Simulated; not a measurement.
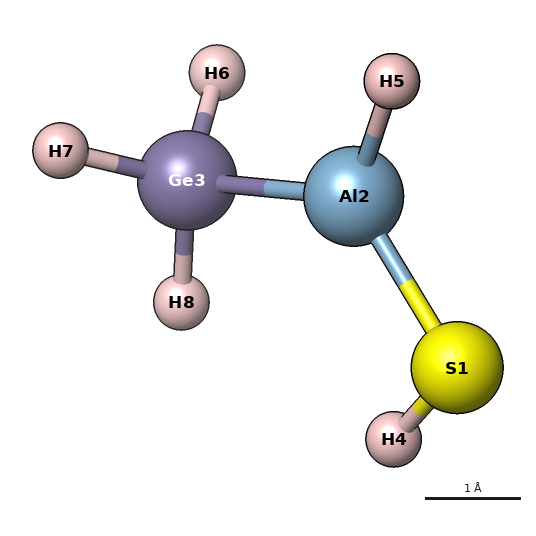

Figure made from data computed with an electronic-structure code.

The view is orthographic, and the bar gives the scale. Geometry: atoms displaced at random (about 0.06 Å) from a stationary point of PBE0-D4.

Reconstruct the coordinates (Å) as seen: x to the right, y up, z towards the viewer, origin at the mean of the atomic positions.

```xyz
8
AlGeH5S
S    1.87  -1.52   1.30
Al   0.78   0.29   0.91
Ge  -0.98   0.46  -0.81
H    1.20  -2.28   0.33
H    1.18   1.51   1.99
H   -0.67   1.60  -1.91
H   -2.32   0.77  -0.20
H   -1.05  -0.83  -1.61
```

Cost: the PBE-D4/def2-TZVPP run behind this (8 atoms in its input) took 2.6 s of wall time on 2 threads (processor not recorded). The program was a development build.
